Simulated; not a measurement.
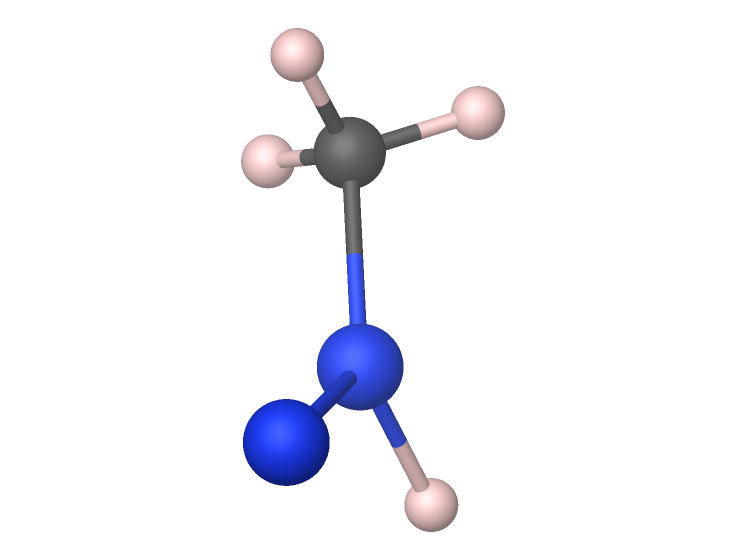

Source: calculation with the program.

A ball-and-stick model of a molecule. Colours: carbon dark grey, silicon blue, hydrogen pink.

Identify the structure.

The molecule is CH₄Si₂. The point group is Cs. Coordination: 1 C tetrahedral; 1 Si trigonal planar.

Run time: the PBE0-D4/def2-TZVP run behind this (7 atoms in its input) took 11 s of wall time on 2 threads of Arm Neoverse V2. The host was shared, so the time is rough. The program was a development build.
